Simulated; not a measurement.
# Breaking a chain at one bond: linear Te chain

Runs of a linear Te chain, by PBE; each point is a run of its own. Spin–orbit coupling is left out. Both spins are treated alike. The vertical scale is logarithmic.

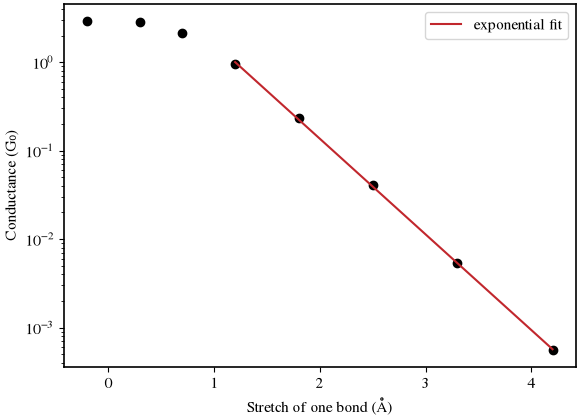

With the bond near its usual length the chain conducts 2.95 G₀; stretched by 4.2 Å it has 0.00055 G₀ left. Beyond 0.9 Å of stretch the conductance falls by a factor e for every 0.40 Å, which is a decay of β = 2.49 per Å. Single conductances are uncertain: the largest of the program's own error estimates, for steps of the potential in the leads, reaches 23 %, and others add to it.

Values given without a source come from calculations.

Measured cost of this study's runs, whether or not they are used above (SCF, transmission and DOS, PBE, Te, 12 atoms, k-mesh 1×1×4, cutoff 420 eV): 8 runs, 29 to 38 s each, on 4 threads of Arm Neoverse V2, shared host.
